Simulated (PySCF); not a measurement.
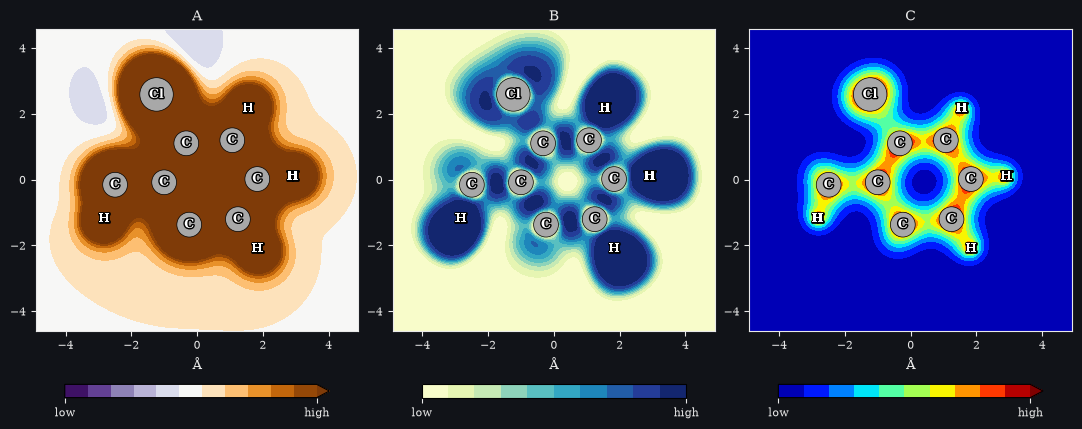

C$_{7}$H$_{8}$Cl (doublet): 3 fields on the plane of atoms C1, C2 and C3, with unlabelled colour scales. Grey discs cover the atomic cores.

Geometry: GFN2-xTB.

Theory: PySCF, UKS B3LYP, pcH-1 on C Cl H, non-relativistic, mean-field spin-orbit, GIAO.

Question: The panels show electron density, electron localisation function and electrostatic potential in some order. Assign them.

Answer: Panel A: electrostatic potential (strongly positive close to the atoms and fading to about zero outside). Panel B: electron localisation function. Panel C: electron density. From the grid: C–C (1.35 Å): ρ is about 2.2 e/Å³ halfway; the ELF peaks at about 0.95 between the atoms: a covalent bond. C–Cl (1.74 Å): the density is about 1.4 e/Å³ at the midpoint; the ELF peaks at about 0.90 between the atoms, as expected for a shared electron pair.

Time and hardware: the PySCF run behind this (16 atoms in its input) took 91 s of wall time on one thread of Arm Neoverse V1, with a peak memory of 0.97 GiB. The host was shared, so the time is rough.
